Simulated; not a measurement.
# GaP: how the settings move a single-point run

Question: which choices in the input matter for GaP? The cell is built on a prototype (NiAs type) and needn't be the phase found in nature.

Computed with an electronic-structure code (reference: DFT, HSE06, plane waves, PAW, unless a step's input says otherwise).

1 further run of the same task is left out (for a known fault of the program).

## 1. The structure to begin with

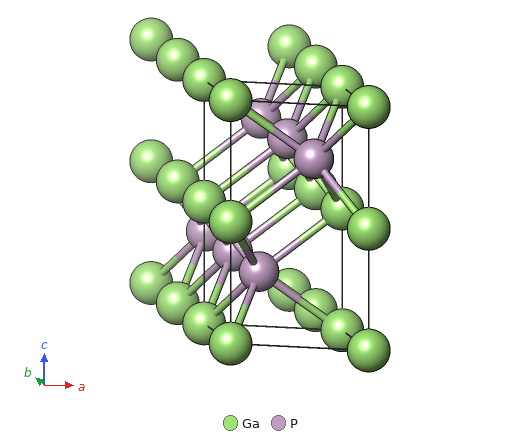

Start, viewed slightly off an axis; gallium green, phosphorus pink. 1×3×1 cells are drawn. Atoms on the faces are drawn again on the opposite ones.

As a file:

```xyz
4
Lattice="3.5965 0.0000 0.0000 -1.7983 3.1147 0.0000 0.0000 0.0000 6.0305" Properties=species:S:1:pos:R:3 pbc="T T T"
Ga    0.0000    0.0000    0.0000
Ga    0.0000    0.0000    3.0153
P     0.0000    2.0764    1.5076
P     1.7983    1.0382    4.5229
```

## 2. Baseline

Input file input.yaml:

```yaml
crystal:
  lattice:
    - [3.5965004571, 0.0, 0.0]
    - [-1.7982502286, 3.1146607606, 0.0]
    - [0.0, 0.0, 6.0305309388]
  atoms:
    - { symbol: Ga, position: [0.0, 0.0, 0.0] }
    - { symbol: Ga, position: [0.0, 0.0, 0.5] }
    - { symbol: P, position: [0.3333333333, 0.6666666667, 0.25] }
    - { symbol: P, position: [0.6666666667, 0.3333333333, 0.75] }
kpoints:
  mp_grid: { grid: [6, 6, 2] }
hamiltonian:
  xc: hse06
scf:
  occupations: { method: fermi_dirac, width: 0.02 }
  n_extra_bands: 5
output:
  forces: true
  stress: true
  eigenvalues: true
  write_density: true
  write_potential: true
  elf: true
  volumetric_format: npy
```

The run is started by

```console
$ dft run input.yaml --threads 4 --pin off --max-ram 3686MiB --backend cpu --events-out ev --progress --plain --runs-dir out
```

The log of the run, shortened:

```text
Warning: output.stress: scf.convergence.dr2_threshold = 1e-7 eV (the SCF's general default) is looser than the 4e-10 eV advised for a printed stress (1e-10 eV for each atom of the cell: 4). What an SCF threshold leaves in a stress goes as its square root, and in the free energy as the [...]
Warning: output.stress: scf.exx.energy_threshold = 1e-6 eV is looser than the 4e-8 eV advised for a stress under a hybrid functional (1e-8 eV for each atom of the cell: 4). Every SCF of the exchange loop can meet its threshold on dr2 while the loop round them stops early: no threshold on [...]
Warning: RAYON_NUM_THREADS=4 ignored (pool sized by the plan → 4); use --threads N
scf.n_extra_bands = 5 over 18 filled bands (N_el = 36.0): the run solves 23 bands
[...]
Pseudopotentials: kind: paw
Pseudopotential: Ga, paw, valence charge 13, recommended cutoff 420 eV (normal), Ga.paw
Pseudopotential: P, paw, valence charge 5, recommended cutoff 420 eV (normal), P.paw
Functional definition: HSE06
[...]
Crystal: 4 atoms, lattice volume = 67.553 Å³
Basis set: ecut = 420 eV, 1293 PW (Γ), exchange–correlation on 50×50×90 points (8 copies of the dense FFT grid, shifted against one another)
Bands: 23, of which v1, the nominal top of the filled ones, is band 18 counted from 1 (17 counted from 0)
Symmetry: 24 space group operations
Space group: P63/mmc (ITA 194), of the structure as read, at distance tolerance 4.1e-5 Å
k-points: 14 of 72
[...]
SCF iter   1: F=—  HF=-9077.358426 eV  |F-HF|=—  |Δ(HF+E_count)|=         —  Δρ=5.54e-3  dr2=2.71e-2  ethr=1.77e-3  ⟨swp⟩=6.6  Hψ=1373  notcnv=0
[...]
Frozen-core exchange: fock
[...]
SCF 2 stopped early in 5 iterations: F = -9079.104179 eV  dr2 = 8.17e-7
hybrid outer 1: dexx = +3.296e-2 eV, tail = 6.68e-5 eV
[...]
Frozen-core exchange: fock
[...]
SCF iter   5: F=-9079.103688 eV  HF=-9079.103688 eV  |F-HF|=9.52e-9  |Δ(HF+E_count)|=   8.72e-9  Δρ=3.59e-6  dr2=1.21e-8  ethr=6.76e-11  ⟨swp⟩=4.0  Hψ=912  notcnv=0
[...]
hybrid outer 2: dexx = +1.847e-6 eV, tail = 6.28e-8 eV, Δε = 4.34e-3 eV (about 1.48e-4 eV left of the loop's levels)
hybrid SCF converged: 2 outer / 10 inner (+10 warm-up), last move |dexx| = 1.85e-6 eV, tail = 6.28e-8 eV
Stability not checked: this state was not tested for a lower state beside it, because the functional holds exact exchange (a hybrid, or Hartree-Fock), whose exchange loop this test does not read (fock_operator; see scf.lower_state_search)
Free energy (F): -9079.103687 eV
Frozen-core exchange: fock
[...]
E sigma→0 (E₀):  -9079.103550 eV
Entropy (-TS):   -0.000275 eV (-0.069 meV/atom)
Fermi energy:    9.553083 eV
[...]
--- Forces (eV/Å), atoms counted from 1 ---
  atom   1  Ga    -0.00000000    -0.00000000     0.00000000
  atom   2  Ga    -0.00000000     0.00000000    -0.00000000
  atom   3  P      0.00000000     0.00000000    -0.00000000
  atom   4  P     -0.00000000    -0.00000000     0.00000000
[...]
--- Stress (GPa, compression-positive) ---
       -0.409708      -0.000000       0.000000
       -0.000000      -0.409708       0.000000
        0.000000       0.000000      -1.023928
  P = ⅓ Tr σ = -0.6144 GPa (-6.144 kbar)
--- Band table (eV; the first three rows and the last of 14) ---
  k-point 0: bands = ["-8.3967", "-8.3634", "-8.3634", "-8.2840", "-8.2840", "-8.2645", "-8.2645", "-8.2189", "-8.2189", "-8.2058", "-5.6392", "-2.6717", "0.3913", "9.0152", "9.0152", "9.0886", "9.6497", "9.6497", "11.1307", "13.0253", "15.1609", "15.1609", "15.9818"]
[...]
```

Wall time 22 s (4 threads of Arm Neoverse N1, shared host); peak memory 1 GiB.

## 3. Variant: exchange pbe, correlation pbe, coeff 0.05, omega 0.5

Edit input.yaml of step 2 so:

```diff
@@ -13,3 +13,3 @@
 hamiltonian:
-  xc: hse06
+  xc: { exchange: pbe, correlation: pbe, exx: { coeff: 0.05, omega: 0.5 } }
 scf:
@@ -21,5 +21 @@
   eigenvalues: true
-  write_density: true
-  write_potential: true
-  elf: true
-  volumetric_format: npy
```

The run is started by

```console
$ dft run input.yaml --threads 4 --pin off --max-ram 3686MiB --backend cpu --events-out ev --progress --plain --runs-dir out
```

The log of the run, shortened:

```text
Warning: output.stress: scf.convergence.dr2_threshold = 1e-7 eV (the SCF's general default) is looser than the 4e-10 eV advised for a printed stress (1e-10 eV for each atom of the cell: 4). What an SCF threshold leaves in a stress goes as its square root, and in the free energy as the [...]
Warning: output.stress: scf.exx.energy_threshold = 1e-6 eV is looser than the 4e-8 eV advised for a stress under a hybrid functional (1e-8 eV for each atom of the cell: 4). Every SCF of the exchange loop can meet its threshold on dr2 while the loop round them stops early: no threshold on [...]
Warning: RAYON_NUM_THREADS=4 ignored (pool sized by the plan → 4); use --threads N
scf.n_extra_bands = 5 over 18 filled bands (N_el = 36.0): the run solves 23 bands
[...]
[... 3 set-up lines as earlier in the session ...]
Functional definition: unnamed
[...]
Crystal: 4 atoms, lattice volume = 67.553 Å³
Basis set: ecut = 420 eV, 1293 PW (Γ), exchange–correlation on 50×50×90 points (8 copies of the dense FFT grid, shifted against one another)
[...]
Frozen-core exchange: fock
[...]
SCF iter   2: F=-9077.652967 eV  HF=-9077.652967 eV  |F-HF|=2.77e-9  |Δ(HF+E_count)|=   3.76e-8  Δρ=3.32e-6  dr2=4.73e-9  ethr=2.72e-10  ⟨swp⟩=3.3  Hψ=826  notcnv=0
[...]
hybrid outer 2: dexx = +8.299e-10 eV, tail = 1.20e-8 eV, Δε = 2.69e-4 eV (about 8.00e-5 eV left of the loop's levels)
hybrid SCF converged: 2 outer / 9 inner (+8 warm-up), last move |dexx| = 8.30e-10 eV, tail = 1.20e-8 eV
Stability not checked: this state was not tested for a lower state beside it, because the functional holds exact exchange (a hybrid, or Hartree-Fock), whose exchange loop this test does not read (fock_operator; see scf.lower_state_search)
Free energy (F): -9077.652967 eV
Frozen-core exchange: fock
[...]
E sigma→0 (E₀):  -9077.651529 eV
Entropy (-TS):   -0.002875 eV (-0.719 meV/atom)
Fermi energy:    9.594285 eV
[...]
--- Forces (eV/Å), atoms counted from 1 ---
  atom   1  Ga     0.00000000     0.00000000    -0.00000000
  atom   2  Ga    -0.00000000     0.00000000     0.00000000
  atom   3  P      0.00000000     0.00000000    -0.00000000
  atom   4  P     -0.00000000    -0.00000000     0.00000000
[...]
--- Stress (GPa, compression-positive) ---
        0.131854      -0.000000       0.000000
       -0.000000       0.131854       0.000000
        0.000000       0.000000       5.755502
  P = ⅓ Tr σ = 2.0064 GPa (20.064 kbar)
--- Band table (eV; the first three rows and the last of 14) ---
[... band rows left out ...]
[...]
```

It took 20 s on 4 threads of Arm Neoverse N1, shared host; peak memory 1 GiB.

A change of functional puts the total energy on another scale; the pressure goes from -0.6 to 2.0 GPa. At this fixed cell a higher pressure means that this functional prefers a larger volume than the reference.

## 4. Changing settings: occupations.method gaussian, occupations.width 0.2

Edit input.yaml of step 2 so:

```diff
@@ -15,3 +15,3 @@
 scf:
-  occupations: { method: fermi_dirac, width: 0.02 }
+  occupations: { method: gaussian, width: 0.2 }
   n_extra_bands: 5
@@ -21,5 +21 @@
   eigenvalues: true
-  write_density: true
-  write_potential: true
-  elf: true
-  volumetric_format: npy
```

The run is started by

```console
$ dft run input.yaml --threads 4 --pin off --max-ram 3686MiB --backend cpu --events-out ev --progress --plain --runs-dir out
```

The log of the run, shortened:

```text
Warning: output.stress: scf.convergence.dr2_threshold = 1e-7 eV (the SCF's general default) is looser than the 4e-10 eV advised for a printed stress (1e-10 eV for each atom of the cell: 4). What an SCF threshold leaves in a stress goes as its square root, and in the free energy as the [...]
Warning: output.stress: scf.exx.energy_threshold = 1e-6 eV is looser than the 4e-8 eV advised for a stress under a hybrid functional (1e-8 eV for each atom of the cell: 4). Every SCF of the exchange loop can meet its threshold on dr2 while the loop round them stops early: no threshold on [...]
Warning: RAYON_NUM_THREADS=4 ignored (pool sized by the plan → 4); use --threads N
scf.n_extra_bands = 5 over 18 filled bands (N_el = 36.0): the run solves 23 bands
[...]
[... 4 set-up lines as earlier in the session ...]
[...]
Crystal: 4 atoms, lattice volume = 67.553 Å³
Basis set: ecut = 420 eV, 1293 PW (Γ), exchange–correlation on 50×50×90 points (8 copies of the dense FFT grid, shifted against one another)
[...]
Frozen-core exchange: fock
[...]
SCF iter   5: F=-9079.112150 eV  HF=-9079.112150 eV  |F-HF|=3.53e-10  |Δ(HF+E_count)|=   2.07e-9  Δρ=1.20e-6  dr2=6.60e-9  ethr=1.77e-11  ⟨swp⟩=3.1  Hψ=727  notcnv=0
[...]
hybrid outer 2: dexx = +1.888e-6 eV, tail = 4.69e-8 eV, Δε = 4.41e-3 eV (about 1.36e-4 eV left of the loop's levels)
hybrid SCF converged: 2 outer / 12 inner (+9 warm-up), last move |dexx| = 1.89e-6 eV, tail = 4.69e-8 eV
Stability not checked: this state was not tested for a lower state beside it, because the functional holds exact exchange (a hybrid, or Hartree-Fock), whose exchange loop this test does not read (fock_operator; see scf.lower_state_search)
Free energy (F): -9079.112150 eV
Frozen-core exchange: fock
[...]
E sigma→0 (E₀):  -9079.101582 eV
Entropy (-TS):   -0.021134 eV (-5.284 meV/atom)
Fermi energy:    9.516316 eV
[...]
--- Forces (eV/Å), atoms counted from 1 ---
  atom   1  Ga     0.00000000    -0.00000000     0.00000000
  atom   2  Ga     0.00000000    -0.00000000    -0.00000000
  atom   3  P      0.00000000     0.00000000    -0.00000000
  atom   4  P     -0.00000000    -0.00000000     0.00000000
[...]
--- Stress (GPa, compression-positive) ---
       -0.596862      -0.000000       0.000000
       -0.000000      -0.596862       0.000000
        0.000000       0.000000      -0.409120
  P = ⅓ Tr σ = -0.5343 GPa (-5.343 kbar)
--- Band table (eV; the first three rows and the last of 14) ---
[... band rows left out ...]
[...]
```

It took 22 s on 4 threads of Arm Neoverse N1, shared host; peak memory 1 GiB.

Changing the smearing hardly moves the energy: +0.5 meV/atom.

## 5. Side by side

| run | ending | energy change | pressure (GPa) | gap (eV) | force (eV/Å) | cycles | time |
| --- | --- | --- | --- | --- | --- | --- | --- |
| reference | converged | 0 | -0.6 | 0.00 | 0.00 | 20 | 22 s |
| 1: exchange pbe, correlation pbe, coeff 0.05, omega 0.5 | converged | not comparable | 2.0 | 0.00 | 0.00 | 17 | 20 s |
| 2: occupations.method gaussian, occupations.width 0.2 | converged | +0.5 meV/atom (σ→0) | -0.5 | 0.00 | 0.00 | - | 22 s |

Times don't compare one to one where runs were asked for different outputs or read a saved state (see the inputs); cycles may leave out searches for a lower state.

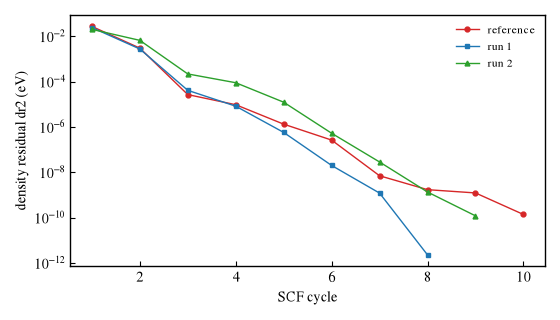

Residual by cycle in the longest SCF loop of each run; runs are numbered as in the table.

What this shows: «occupations.method gaussian, occupations.width 0.2» moves the energy by +0.5 meV/atom.
